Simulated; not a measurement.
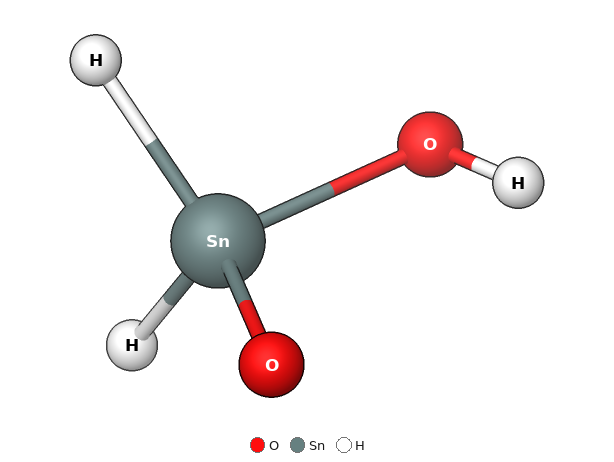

Charge −1, singlet. Computed geometry: PBE0-D4/def2-TZVPD optimisation. No frequency run is at hand to confirm it as a minimum. Level of theory: RHF-CCSD(T), frozen core/def2-TZVPPD, core potentials on Sn.

Q: Give the T1 diagnostic at this level.

A: 0.020.

Time and hardware: the CCSD(T)/def2-TZVPPD run behind this (6 atoms in its input) needed 1.9 min (wall time) on 2 threads of Arm Neoverse V2. The host was shared, so the time is rough. The program was a development build.
